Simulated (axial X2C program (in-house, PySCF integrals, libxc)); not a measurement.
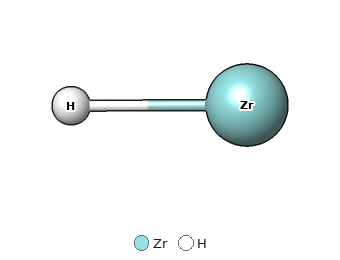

The molecule at the reference distance of 1.857 Å.

**Run report: ZrH, relativistic diatomic calculation**

ZrH, single determinant with M_S = 3/2 and |Λ| = 3 (not the lowest found). Computed at this level: PBE0, spin-free X2C-1e, Zr dyall-cv3z, H dyall-v3z (cores contracted) (axial X2C program (in-house, PySCF integrals, libxc)).

Input:
```
{"zs": [40, 1], "q": 0, "bas": ["dyall-cv3z", "dyall-v3z"], "levels": ["PBE0", "HF", "r2SCAN0"], "cc": true, "r0": 1.86, "thr": -2.0, "nmax": 90, "npts": 10, "nst": 2, "ntry": 6}
```

The line is the task of a batch: nuclear charges, charge, bases, the levels to run, a first guess of the distance and further settings. This report covers PBE0 without spin-orbit coupling. The log is that of the reference distance 1.857 Å.

Hardware: 1 CPU thread, shared host.

The run was one of a batch that the task file lists, launched with:
```bash
python <driver script> task.json out
```

Log:
```
spin-free X2C-1e  PBE0
basis functions 178  fitting functions 830  grid points 5071
iter        total energy     max residual
   1      -3598.553475305     2.90e-01
   2      -3598.560877957     9.28e-04
   3      -3598.560880905     3.93e-04
   4      -3598.560881635     2.07e-04
   5      -3598.560881878     2.09e-05
   6      -3598.560881882     3.74e-06
   7      -3598.560881882     1.14e-06
converged
one-electron -4991.46650587  Coulomb 1496.69025654  exact exchange -28.35198372  xc functional -86.83118865  nuclear repulsion 11.39853982
```

The points of the curve:

```tsv
R (Å)	E (hartree)	dipole (D; origin at the first atom, positive when the second is positive)	highest filled (eV)	lowest empty (eV)
1.616	−3598.547617	−1.88	−4.17	−1.70
1.690	−3598.555124	−2.04	−4.24	−1.76
1.746	−3598.558514	−2.17	−4.30	−1.81
1.801	−3598.560344	−2.31	−4.35	−1.86
1.857	−3598.560882	−2.45	−4.41	−1.92
1.922	−3598.560177	−2.61	−4.47	−1.98
1.987	−3598.558321	−2.79	−4.54	−2.04
2.071	−3598.554636	−3.02	−4.63	−2.12
2.173	−3598.548710	−3.31	−4.73	−2.21
```

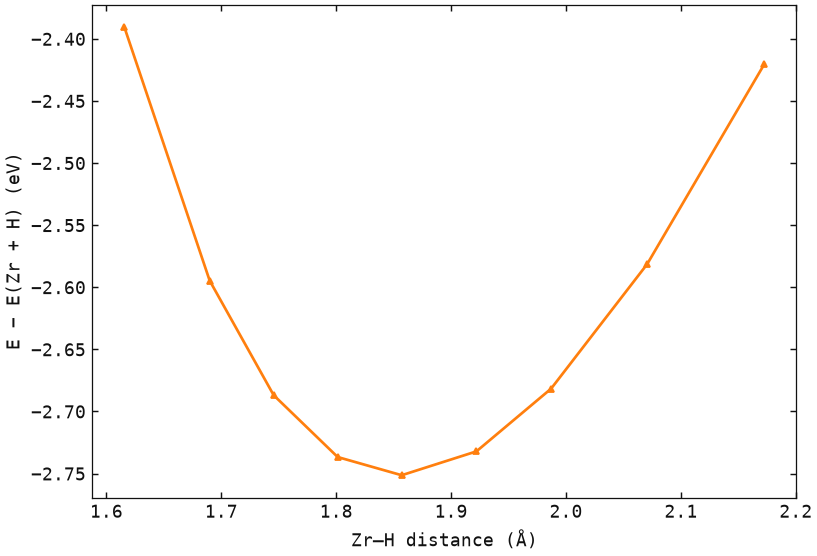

Energy at 9 bond lengths, for one set of occupations held fixed; the line joins the points. A polynomial of degree 6 through 9 points gives rₑ = 1.855 Å, ωₑ = 1599 cm⁻¹, ωₑxₑ = 21 cm⁻¹ and Bₑ = 4.913 cm⁻¹. The minimum lies 2.75 eV below Zr + H, each computed as one determinant at the same level.

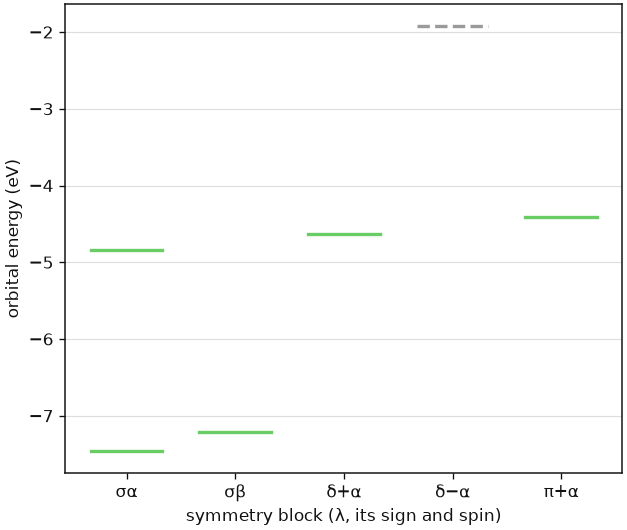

Orbital energies near the frontier at 1.86 Å, filled (solid) and empty (dashed); a label such as π−α means λ = −1 and α spin. The highest filled orbital (π+α; 95 % Zr d, 2 % Zr p) lies at −4.41 eV, the lowest empty one (δ−α; 100 % Zr d) at −1.92 eV.

Summary:

```
                    quantity                value
                     outcome            converged
              bond length rₑ              1.855 Å
                          ωₑ            1599 cm⁻¹
       energy at the minimum  −3598.56088 hartree
   depth below the fragments              2.75 eV
largest ⟨S²⟩ along the curve                 3.76
                   wall time                6.1 s
```

Remarks:

To bear in mind: 9 of the 10 points asked for were kept.
